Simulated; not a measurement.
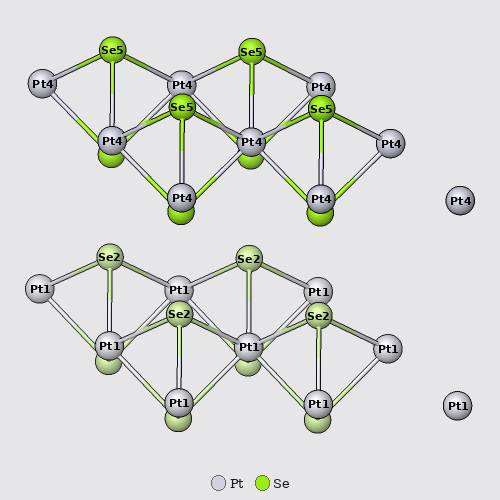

Three computed energy maps of cells of PtSe₂. The picture above is the structure of the first map (first grid point; the lower layer is drawn fainter).

Map 1

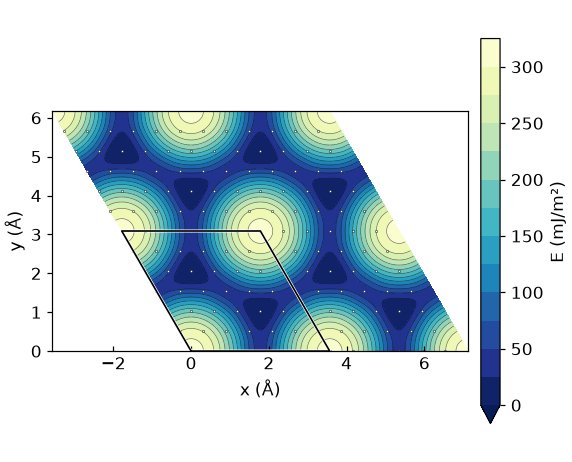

A bilayer of two PtSe₂ sheets of the 1H type (6 atoms in the cell). The upper layer of a bilayer is slid over the lower one; relaxed at each slide: the heights of all atoms; the origin of the map has Se6 above Se2. Places are given modulo a cell vector. The map is drawn in real space over the plane of the slide. The grid has 6 × 6 points; 7 points were computed and 29 follow by symmetry. All energies are given in mJ/m² relative to the lowest grid point. Theory: DFT PBE+D3(BJ), scalar-relativistic, plane waves, PAW. Settings: cutoff 420 eV, k-mesh 9×9×1, gaussian smearing 0.1 eV, no spin polarisation.

The picture shows filled contours, dots at the grid points, the outline of one cell of the 2 × 2 shown. Between grid points the surface is interpolated.

Map 2

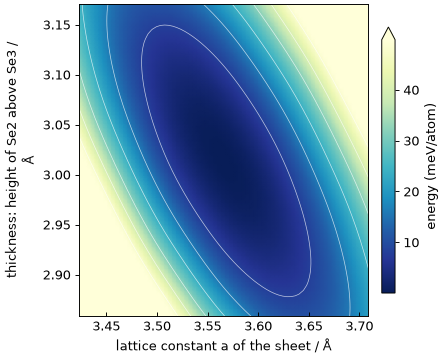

A two-dimensional sheet of PtSe₂ of the 1H type (3 atoms in the cell). The lattice constant and the thickness of a sheet are varied, nothing relaxed. Coordinates scanned: (1) lattice constant a of the sheet (both vectors scaled alike); (2) thickness: height of Se2 above Se3, all heights scaled alike. The scan uses a 7 × 7 grid. Points are written as (first, second). Energies are in meV/atom, from the lowest grid point. Level of theory: DFT PBE+D3(BJ), scalar-relativistic, plane waves, PAW. Settings: cutoff 420 eV, k-mesh 15×15×1, gaussian smearing 0.1 eV, no spin polarisation.

The picture shows a smooth colour map with a few white contour lines, one colour for all values above the top of the scale. Between grid points the surface is interpolated.

Map 3

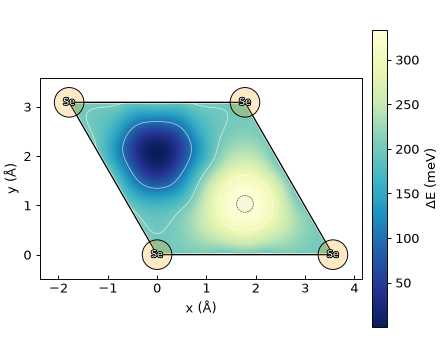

Cl on a two-dimensional sheet of PtSe₂ of the 1H type (3 atoms of substrate and one adsorbate in a 1 × 1 cell). Cl is moved over the surface cell; relaxed at each place: the height of the adsorbate's atoms; substrate rigid; the origin of the map has the adsorbate above Se2. Places are given modulo a cell vector. The map is drawn in real space over the plane of the surface. The scan uses a 6 × 6 grid; 10 points were computed and 26 follow by symmetry. All energies are given in meV relative to the lowest grid point. With one adsorbate in each 1 × 1 cell, its nearest image is 3.6 Å away, so neighbouring adsorbates interact. Computed with an electronic-structure code, DFT PBE+D3(BJ), scalar-relativistic, plane waves, PAW. Settings: cutoff 420 eV, k-mesh 9×9×1, gaussian smearing 0.1 eV, spin-polarised.

In the figure: a smooth colour map with a few white contour lines, labelled circles for the atoms of the top layer and small ones for the second layer, the outline of one cell of the plane. Between grid points the surface is interpolated.

Q: Summarise the maps one by one.

A: Map 1: The lowest grid point is at (2/6, 4/6) of the cell vectors; the map holds 2 wells of about this depth. The highest grid point, (0/6, 0/6) of the cell vectors, lies 310 mJ/m² above the lowest. On the interpolated surface the easiest way out of the lowest well to a well of about the same depth near (4/6, 2/6) of the cell vectors passes a barrier of about 39 mJ/m². Facing atoms of the upper layer at the lowest point: Se above a hollow, the Pt behind them above Se; at the highest: Se above Se, the Pt behind them above Pt. The relaxed distance between the facing planes is 2.40 Å at the lowest and 2.97 Å at the highest point.
Map 2: The lowest grid point is at (3.566 Å, 3.015 Å). It is the only kind of minimum in the scanned range. The highest grid point, (3.423 Å, 2.858 Å), lies 146 meV/atom above the lowest. Round the minimum the valley is strongly tilted: raising the first coordinate shifts the best value of the second coordinate downwards (coupling k₁₂/√(k₁₁k₂₂) about 0.7).
Map 3: The lowest grid point is at a threefold hollow, (2/6, 4/6) of the cell vectors. The highest grid point, a threefold hollow over a second-layer Pt atom, (4/6, 2/6) of the cell vectors, lies 333 meV above the lowest. On the interpolated surface the easiest way out of the lowest well to its copy in the next cell or period passes a barrier of about 200 meV. At the lowest point the adsorbate has 3 Se at 2.77 Å as nearest neighbours, at the highest 3 Se at 2.87 Å. Its relaxed height above the top atom is 1.85 Å at the lowest and 2.00 Å at the highest point.

PAW datasets: the set soft_1.

Run times: 3 timed runs behind this (inputs of 3 to 6 atoms) needed 17 to 25 min of wall time each, on 1 to 2 threads of various AMD EPYC and Arm Neoverse processors. Launch command of the longest: `dft run input.yaml --threads 1 --pin off --max-ram 3072MiB --backend cpu --events-out ev --progress --plain --runs-dir out`. The hosts were shared with other jobs. The program was a development build.
